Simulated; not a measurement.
**CH$_{8}$FNSi$_{2}$: geometry relaxation (part 2 of 2)**

CH$_{8}$FNSi$_{2}$; RKS PBE-D4/def2-SVP. The geometry: force-field start.

Geometry of the input (Å):
```
C  -0.4339  0.2076  2.1962
Si 0.1864  0.5074  0.4837
N  -0.2969  -0.7566  -0.5505
Si 0.5342  -0.5567  -2.0557
F  -0.1937  -1.6937  -3.0079
H  -0.2056  1.0951  2.8444
H  -0.0706  -0.6683  2.6329
H  -1.5363  0.2047  2.1682
H  -0.3635  1.7776  -0.0351
H  1.6692  0.6026  0.5607
H  -1.2786  -0.7654  -0.6518
H  0.1372  0.7685  -2.5949
H  1.8726  -0.7574  -1.9754
```

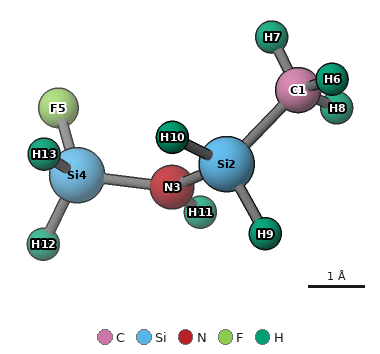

Figure 1. The geometry at step 11 of the log (ball-and-stick view, seen at a tilt; atoms are numbered from 1 in the order of the input).

**Trajectory as extended XYZ, continued**
```
13
Properties=species:S:1:pos:R:3:forces:R:3 step=5 energy=-21109.23874
C    -0.4688    0.1712    2.2947    0.1824  -0.1633  -0.0306
Si    0.1419    0.7269    0.5950   -0.1699  -0.1055  -0.0599
N    -0.3524   -0.4056   -0.6796    0.0217   0.0585  -0.2254
Si    0.4768   -0.6319   -2.2077    0.0566  -0.0130   0.0243
F    -0.1279   -1.9864   -2.9230    0.0499   0.1619   0.1577
H    -0.1658    0.9132    3.0656   -0.0320  -0.0590  -0.0547
H    -0.0414   -0.8205    2.5718   -0.0859   0.1802  -0.0487
H    -1.5753    0.0904    2.3166    0.0116   0.0174  -0.0041
H    -0.3773    2.1315    0.3514    0.0395  -0.0820   0.0031
H     1.6446    0.7672    0.5117   -0.0125   0.0134   0.0292
H    -1.3561   -0.6445   -0.7222    0.1766   0.1202   0.0521
H     0.2689    0.4778   -3.2273    0.0036  -0.2022   0.1795
H     1.9534   -0.8240   -1.9323   -0.2415   0.0734  -0.0225
13
Properties=species:S:1:pos:R:3:forces:R:3 step=6 energy=-21109.26142
C    -0.4592    0.1328    2.2725    0.1520  -0.0985   0.0930
Si    0.1426    0.7683    0.6000   -0.0932  -0.1577  -0.0736
N    -0.3780   -0.3139   -0.7044    0.1506   0.0526  -0.3303
Si    0.4796   -0.6448   -2.2015   -0.2254  -0.1521   0.0864
F    -0.0868   -2.0829   -2.7941    0.1802   0.3841   0.1785
H    -0.1401    0.8267    3.0835   -0.0497  -0.0902  -0.0933
H    -0.0506   -0.8815    2.4972   -0.0800   0.2281  -0.0799
H    -1.5673    0.0710    2.2994    0.0187   0.0125  -0.0007
H    -0.3647    2.1837    0.4061    0.0193  -0.0805   0.0255
H     1.6458    0.8005    0.5143   -0.0211   0.0030   0.0170
H    -1.3909   -0.5024   -0.7539    0.1557   0.0775   0.0102
H     0.2346    0.3632   -3.3158    0.0300  -0.2232   0.2054
H     1.9556   -0.7555   -1.8885   -0.2369   0.0445  -0.0383
13
Properties=species:S:1:pos:R:3:forces:R:3 step=7 energy=-21109.28435
C    -0.4534    0.1070    2.2597    0.1293  -0.0908   0.0801
Si    0.1508    0.7834    0.6045   -0.1338  -0.0809  -0.0193
N    -0.4048   -0.2336   -0.7363    0.1905   0.0348  -0.3786
Si    0.4736   -0.6508   -2.1994   -0.3347  -0.2924   0.1153
F    -0.0144   -2.1644   -2.6777    0.2033   0.5269   0.1706
H    -0.1147    0.7601    3.0969   -0.0376  -0.0898  -0.1233
H    -0.0660   -0.9227    2.4363   -0.0680   0.1658  -0.0231
H    -1.5628    0.0695    2.2937    0.0315   0.0024  -0.0105
H    -0.3478    2.2082    0.4762    0.0385  -0.0595  -0.0201
H     1.6538    0.7981    0.5158   -0.0327  -0.0110   0.0026
H    -1.4250   -0.3685   -0.8001    0.1437   0.0617   0.0122
H     0.1904    0.2411   -3.3988    0.0206  -0.1912   0.2396
H     1.9408   -0.6620   -1.8559   -0.1507   0.0240  -0.0455
13
Properties=species:S:1:pos:R:3:forces:R:3 step=8 energy=-21109.30756
C    -0.4482    0.0675    2.2428    0.0316   0.0697   0.0239
Si    0.1457    0.8088    0.6099   -0.0453  -0.1900  -0.1038
N    -0.4400   -0.1349   -0.7733    0.2333  -0.0145  -0.3452
Si    0.4709   -0.6584   -2.1799   -0.4582  -0.3197   0.0980
F     0.0851   -2.2404   -2.5281    0.2129   0.6335   0.1677
H    -0.0812    0.6774    3.0990   -0.0380  -0.0764  -0.0811
H    -0.0842   -0.9757    2.3691   -0.0287   0.1180  -0.0399
H    -1.5576    0.0566    2.2910    0.0305  -0.0105   0.0131
H    -0.3000    2.2529    0.5095   -0.0048  -0.0858   0.0578
H     1.6472    0.7724    0.5147   -0.0163   0.0115   0.0042
H    -1.4635   -0.2158   -0.8621    0.1447   0.0487   0.0072
H     0.1168    0.0990   -3.4510    0.0742  -0.1704   0.2611
H     1.9296   -0.5440   -1.8269   -0.1360  -0.0141  -0.0629
13
Properties=species:S:1:pos:R:3:forces:R:3 step=9 energy=-21109.32629
C    -0.4470    0.0547    2.2297    0.0238   0.0590   0.0381
Si    0.1494    0.8179    0.6108   -0.0442  -0.1515  -0.0878
N    -0.4408   -0.0972   -0.7860    0.2308  -0.0202  -0.2685
Si    0.4663   -0.6640   -2.1702   -0.3476  -0.2194   0.0924
F     0.1037   -2.2558   -2.4644    0.1568   0.4629   0.1082
H    -0.0804    0.6504    3.0948   -0.0296  -0.0605  -0.0563
H    -0.0829   -0.9892    2.3392   -0.0224   0.0850  -0.0265
H    -1.5563    0.0424    2.2775    0.0243  -0.0084   0.0090
H    -0.2975    2.2611    0.5336   -0.0065  -0.0555   0.0481
H     1.6499    0.7814    0.5161   -0.0020   0.0064   0.0028
H    -1.4629   -0.1609   -0.8798    0.0562   0.0414   0.0024
H     0.0954    0.0497   -3.4548    0.0560  -0.1291   0.1840
H     1.9237   -0.5252   -1.8316   -0.0957  -0.0100  -0.0458
13
Properties=species:S:1:pos:R:3:forces:R:3 step=10 energy=-21109.35818
C    -0.4422    0.0235    2.2101   -0.0132  -0.0580   0.0005
Si    0.1518    0.8252    0.6136    0.0133   0.0581  -0.0070
N    -0.4463    0.0056   -0.8341   -0.0779   0.0133  -0.0666
Si    0.4536   -0.6768   -2.1518   -0.0653  -0.1373  -0.0740
F     0.1770   -2.2976   -2.2980    0.0590   0.2143   0.0709
H    -0.0727    0.5866    3.0931    0.0066  -0.0026  -0.0367
H    -0.0815   -1.0223    2.2854   -0.0126   0.0004   0.0088
H    -1.5503    0.0106    2.2610   -0.0069  -0.0060   0.0062
H    -0.2930    2.2696    0.6153   -0.0032  -0.0300  -0.0163
H     1.6515    0.7859    0.5193    0.0033  -0.0143  -0.0063
H    -1.4687    0.0199   -0.9587    0.1300   0.0152   0.0119
H     0.0344   -0.1081   -3.4852    0.0130  -0.0416   0.1299
H     1.9069   -0.4567   -1.8553   -0.0460  -0.0115  -0.0213
13
Properties=species:S:1:pos:R:3:forces:R:3 step=11 energy=-21109.37351
C    -0.4426   -0.0180    2.1760   -0.0197   0.0404   0.0349
Si    0.1580    0.8556    0.6193    0.0028  -0.0869  -0.0912
N    -0.4411    0.1049   -0.8638   -0.0269  -0.0334  -0.0762
Si    0.4482   -0.6849   -2.1261   -0.0932  -0.1216   0.0104
F     0.2358   -2.3229   -2.1172    0.0390   0.2332   0.0273
H    -0.0663    0.5139    3.0744   -0.0043  -0.0128   0.0247
H    -0.0894   -1.0682    2.2189    0.0133   0.0179  -0.0368
H    -1.5504   -0.0259    2.2307   -0.0095   0.0041   0.0017
H    -0.2882    2.2973    0.6454    0.0173  -0.0130   0.0636
H     1.6565    0.7882    0.5229    0.0101   0.0378   0.0173
H    -1.4575    0.1652   -1.0048    0.0582  -0.0009  -0.0176
H    -0.0419   -0.2359   -3.4774    0.0341  -0.0483   0.0809
H     1.8995   -0.4037   -1.8835   -0.0213  -0.0165  -0.0390
13
Properties=species:S:1:pos:R:3:forces:R:3 step=12 energy=-21109.38186
C    -0.4480   -0.0519    2.1453    0.0329  -0.0222   0.0071
Si    0.1631    0.8746    0.6200   -0.0334   0.0055  -0.0312
N    -0.4335    0.2006   -0.9063    0.0682  -0.0049   0.0578
Si    0.4417   -0.6942   -2.1067   -0.0850  -0.2840  -0.0364
F     0.2887   -2.3368   -1.9284    0.0447   0.4406  -0.0199
H    -0.0605    0.4360    3.0658   -0.0144  -0.0248  -0.0371
H    -0.1067   -1.1081    2.1406   -0.0126   0.0409  -0.0122
H    -1.5559   -0.0478    2.2039    0.0037   0.0016  -0.0072
H    -0.2720    2.3161    0.7296   -0.0132  -0.0245  -0.0174
H     1.6643    0.8264    0.5392   -0.0125  -0.0282  -0.0188
H    -1.4439    0.2951   -1.0629    0.0275  -0.0136  -0.0180
H    -0.1119   -0.3871   -3.4772    0.0575  -0.0436   0.1573
H     1.8952   -0.3577   -1.9481   -0.0635  -0.0428  -0.0241
13
Properties=species:S:1:pos:R:3:forces:R:3 step=13 energy=-21109.38779
C    -0.4483   -0.0616    2.1275    0.0355   0.0021   0.0188
Si    0.1654    0.8857    0.6162    0.0060   0.0153   0.1053
N    -0.4286    0.2261   -0.9075   -0.1126   0.0272  -0.0075
Si    0.4406   -0.6867   -2.0888    0.0117  -0.2451  -0.1116
F     0.2986   -2.3167   -1.8617    0.0283   0.2048  -0.0115
H    -0.0539    0.4038    3.0567   -0.0197  -0.0266  -0.0322
H    -0.1163   -1.1203    2.0993   -0.0092   0.0384  -0.0108
H    -1.5561   -0.0491    2.1884    0.0029   0.0012  -0.0022
H    -0.2746    2.3244    0.7344    0.0178  -0.0125   0.0018
H     1.6651    0.8173    0.5270   -0.0040   0.0185   0.0042
H    -1.4405    0.3125   -1.0620    0.0452  -0.0069  -0.0186
H    -0.1241   -0.4245   -3.4581    0.0231  -0.0030   0.0784
H     1.8931   -0.3456   -1.9565   -0.0250  -0.0134  -0.0140
13
Properties=species:S:1:pos:R:3:forces:R:3 step=14 energy=-21109.39089
C    -0.4490   -0.0720    2.1161    0.0246   0.0100   0.0149
Si    0.1653    0.8977    0.6200   -0.0037  -0.0148   0.0074
N    -0.4258    0.2507   -0.9143   -0.0037   0.0079  -0.0034
Si    0.4400   -0.6918   -2.0807   -0.0297  -0.0260   0.0026
F     0.3095   -2.3090   -1.8052    0.0130   0.0199   0.0049
H    -0.0515    0.3701    3.0545   -0.0130  -0.0173  -0.0238
H    -0.1224   -1.1311    2.0629   -0.0065   0.0260  -0.0064
H    -1.5566   -0.0555    2.1779    0.0000  -0.0016  -0.0009
H    -0.2690    2.3360    0.7496   -0.0080  -0.0044   0.0074
H     1.6650    0.8369    0.5310    0.0069  -0.0008   0.0045
H    -1.4356    0.3417   -1.0752    0.0217  -0.0028  -0.0154
H    -0.1408   -0.4646   -3.4448   -0.0048   0.0066   0.0110
H     1.8915   -0.3437   -1.9769    0.0032  -0.0026  -0.0026
13
Properties=species:S:1:pos:R:3:forces:R:3 step=15 energy=-21109.39227
C    -0.4484   -0.0847    2.0987    0.0222  -0.0075   0.0075
Si    0.1688    0.9114    0.6218   -0.0358  -0.0212  -0.0067
N    -0.4176    0.2857   -0.9248    0.0409  -0.0116  -0.0063
Si    0.4379   -0.6977   -2.0675   -0.0452   0.0187   0.0342
F     0.3240   -2.3043   -1.7276    0.0111   0.0308  -0.0050
H    -0.0498    0.3315    3.0481   -0.0064  -0.0088  -0.0196
H    -0.1259   -1.1430    2.0179   -0.0062   0.0150   0.0036
H    -1.5559   -0.0661    2.1598   -0.0010  -0.0008  -0.0018
H    -0.2767    2.3439    0.7740    0.0068   0.0013  -0.0073
H     1.6692    0.8535    0.5381    0.0005   0.0051  -0.0017
H    -1.4239    0.3908   -1.0968    0.0122  -0.0017  -0.0046
H    -0.1709   -0.5156   -3.4263    0.0041  -0.0056   0.0115
H     1.8897   -0.3399   -2.0006   -0.0031  -0.0137  -0.0038
13
Properties=species:S:1:pos:R:3:forces:R:3 step=16 energy=-21109.39279
C    -0.4474   -0.1002    2.0825    0.0064  -0.0038  -0.0010
Si    0.1669    0.9234    0.6234    0.0131   0.0111   0.0038
N    -0.4098    0.3200   -0.9344    0.0137  -0.0243  -0.0218
Si    0.4348   -0.7000   -2.0520   -0.0238  -0.0164   0.0151
F     0.3340   -2.2948   -1.6521    0.0060   0.0583  -0.0138
H    -0.0478    0.2935    3.0406   -0.0023  -0.0019  -0.0174
H    -0.1266   -1.1570    1.9770   -0.0039   0.0158   0.0013
H    -1.5549   -0.0822    2.1442   -0.0020  -0.0029   0.0023
H    -0.2766    2.3548    0.7889   -0.0145  -0.0072   0.0040
H     1.6682    0.8755    0.5422    0.0021  -0.0106   0.0015
H    -1.4125    0.4375   -1.1183    0.0075  -0.0012   0.0026
H    -0.1957   -0.5636   -3.4070    0.0102  -0.0048   0.0240
H     1.8882   -0.3415   -2.0203   -0.0126  -0.0123  -0.0006
13
Properties=species:S:1:pos:R:3:forces:R:3 step=17 energy=-21109.39301
C    -0.4465   -0.1022    2.0779    0.0080  -0.0105  -0.0032
Si    0.1686    0.9268    0.6233   -0.0126   0.0040   0.0128
N    -0.4070    0.3269   -0.9365    0.0183  -0.0118  -0.0148
Si    0.4339   -0.7004   -2.0491   -0.0122  -0.0015   0.0053
F     0.3316   -2.2910   -1.6388    0.0012   0.0135  -0.0027
H    -0.0475    0.2885    3.0371   -0.0006  -0.0006  -0.0080
H    -0.1240   -1.1578    1.9683   -0.0030   0.0073   0.0042
H    -1.5541   -0.0863    2.1394    0.0011   0.0000  -0.0006
H    -0.2844    2.3543    0.7959    0.0008   0.0000  -0.0061
H     1.6701    0.8800    0.5451   -0.0025  -0.0019  -0.0024
H    -1.4092    0.4460   -1.1214    0.0030   0.0024   0.0045
H    -0.1991   -0.5719   -3.4028    0.0037   0.0007   0.0097
H     1.8882   -0.3475   -2.0237   -0.0054  -0.0016   0.0013
```

**Key numbers**

```tsv
quantity	value
outcome	converged
total energy	−21109.3930 eV
mean-field energy	−21109.1141 eV
dispersion energy	−0.2790 eV
SCF solution under orbital rotations	stable
largest force (length of the vector) at the end	0.026 eV/Å
dipole moment	1.70 D
hardware	4 threads of INTEL XEON PLATINUM @ 2.30GHz, 23 GiB of memory available, shared host
wall time	13 s (CPU time 43 s)
peak memory	0.18 GiB
```

Hardware used: 4 threads of Intel Xeon Platinum 8581C. The machine was shared, and the program was a development build.
